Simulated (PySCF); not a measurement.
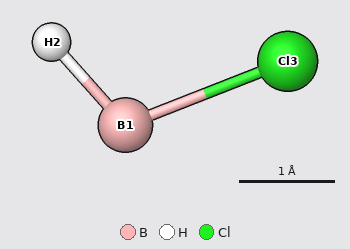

**Figure 1.** The input geometry (ball-and-stick view, seen on its broad side; atoms are numbered from 1 in the order of the input).

Single-point calculation of BHCl

The run: single-point calculation of BHCl, multiplicity 2. Method and program: UKS-based PBE0, B def2-TZVP, H def2-TZVP, Cl def2-TZVP; non-relativistic Hamiltonian; density fitting (PySCF 2.14.0).

## Input file
```python
from pyscf import gto, scf, dft
mol = gto.M(atom='''
B      0.000000     0.000000     0.000000
H     -0.958400     0.000000     0.671100
Cl     1.507200     0.000000     1.055400''',
    basis={'B': 'def2-TZVP', 'H': 'def2-TZVP', 'Cl': 'def2-TZVP'},
    charge=0, spin=1)
mf = dft.UKS(mol, xc='PBE0')
mf.grids.atom_grid = (50, 194)
aux = {'B': 'def2-universal-JKFIT', 'H': 'def2-universal-JKFIT', 'Cl': 'def2-universal-JKFIT'}
mf = mf.density_fit(auxbasis=aux)
mf.conv_tol = 1e-08
mf.diis_space = 10
mf.max_cycle = 60
mf.init_guess = 'minao'
mf.verbose = 4
mf.kernel()
```

The script is an equivalent of the set-up of the self-consistent field. The run itself was carried out by a driver, which started from the orbitals of the step before it where there was one and computed the further properties.

Hardware: 2 threads of Arm Neoverse N1, 24 GiB of memory available, shared host.

Launch command:
```bash
OMP_NUM_THREADS=2 python axn.py task.json out
```

## Output
```
init E= -485.401061795701
  alpha nocc = 12  HOMO = -0.171402831261382  LUMO = -0.0954071002142456
  beta  nocc = 11  HOMO = -0.376690539624188  LUMO = -0.171402831261378
cycle= 1 E= -485.398833200337  delta_E= 0.00223  |g|= 0.15  |ddm|= 0.948
  alpha nocc = 12  HOMO = -0.261746783882856  LUMO = -0.0864014791203438
  beta  nocc = 11  HOMO = -0.317807908070212  LUMO = -0.118802340097862
  HOMO = -0.261746783883  LUMO = -0.118802340098  gap/eV = 3.88972
cycle= 2 E= -485.386967095424  delta_E= 0.0119  |g|= 0.221  |ddm|= 0.352
  alpha nocc = 12  HOMO = -0.252329256490071  LUMO = -0.0650721144439608
  beta  nocc = 11  HOMO = -0.347720564173695  LUMO = -0.092929187724625
  HOMO = -0.25232925649  LUMO = -0.0929291877246  gap/eV = 4.33750
cycle= 3 E= -485.417046546109  delta_E= -0.0301  |g|= 0.0185  |ddm|= 0.175
  alpha nocc = 12  HOMO = -0.254799573948574  LUMO = -0.0634774265476085
  beta  nocc = 11  HOMO = -0.348017359334187  LUMO = -0.0866967418885912
  HOMO = -0.254799573949  LUMO = -0.0866967418886  gap/eV = 4.57431
cycle= 4 E= -485.417342622778  delta_E= -0.000296  |g|= 0.00661  |ddm|= 0.0266
  alpha nocc = 12  HOMO = -0.255498061989613  LUMO = -0.0624130942261174
  beta  nocc = 11  HOMO = -0.346428906333338  LUMO = -0.0844661134656711
  HOMO = -0.25549806199  LUMO = -0.0844661134657  gap/eV = 4.65402
cycle= 5 E= -485.417388731147  delta_E= -4.61e-05  |g|= 0.00295  |ddm|= 0.0123
  alpha nocc = 12  HOMO = -0.25609073156253  LUMO = -0.062584422421033
  beta  nocc = 11  HOMO = -0.346698592245337  LUMO = -0.0843735821550321
  HOMO = -0.256090731563  LUMO = -0.084373582155  gap/eV = 4.67266
cycle= 6 E= -485.41739629173  delta_E= -7.56e-06  |g|= 0.000679  |ddm|= 0.0039
  alpha nocc = 12  HOMO = -0.255954784447329  LUMO = -0.0623021018298457
  beta  nocc = 11  HOMO = -0.346566856196575  LUMO = -0.0841071531866433
  HOMO = -0.255954784447  LUMO = -0.0841071531866  gap/eV = 4.67621
cycle= 7 E= -485.417397257464  delta_E= -9.66e-07  |g|= 0.000181  |ddm|= 0.0018
  alpha nocc = 12  HOMO = -0.256016483895518  LUMO = -0.0623266496615914
  beta  nocc = 11  HOMO = -0.346635877593425  LUMO = -0.0841562799237194
  HOMO = -0.256016483896  LUMO = -0.0841562799237  gap/eV = 4.67655
cycle= 8 E= -485.417397299835  delta_E= -4.24e-08  |g|= 3.98e-05  |ddm|= 0.000377
  alpha nocc = 12  HOMO = -0.25600395975863  LUMO = -0.0623076041428505
  beta  nocc = 11  HOMO = -0.346626316455235  LUMO = -0.084143254184986
  HOMO = -0.256003959759  LUMO = -0.084143254185  gap/eV = 4.67657
cycle= 9 E= -485.417397302397  delta_E= -2.56e-09  |g|= 8.19e-06  |ddm|= 8.81e-05
  alpha nocc = 12  HOMO = -0.256004978820997  LUMO = -0.0623077752982792
  beta  nocc = 11  HOMO = -0.346627071798231  LUMO = -0.0841450966959411
  HOMO = -0.256004978821  LUMO = -0.0841450966959  gap/eV = 4.67655
```

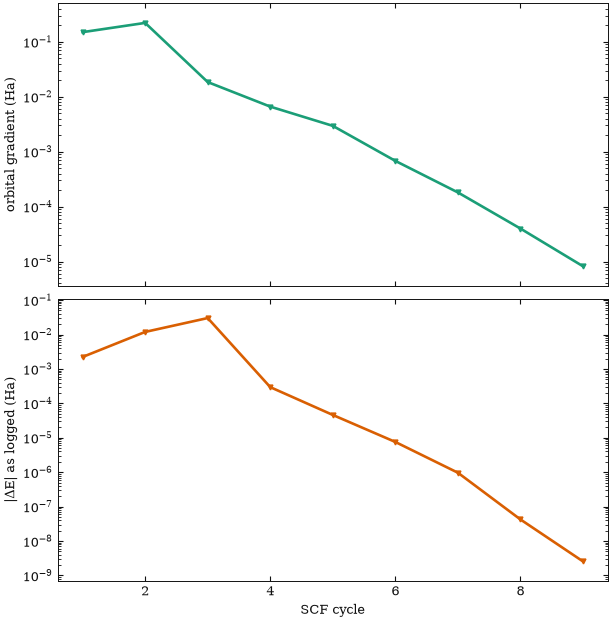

**Figure 2.** Convergence of the self-consistent field: orbital gradient and size of the energy change against the SCF cycle. The residual falls almost steadily, with no more than small rises.

```
Extra cycle  E= -485.417397302524  delta_E= -1.27e-10  |g|= 3.74e-06  |ddm|= 1.54e-05
converged SCF energy = -485.417397302524  <S^2> = 0.75300444  2S+1 = 2.0030022
```

## Summary

```tsv
quantity	value
outcome	converged
SCF energy	−485.417397 hartree
wall time	3.4 s (CPU time 5.6 s)
peak memory	0.29 GiB
```
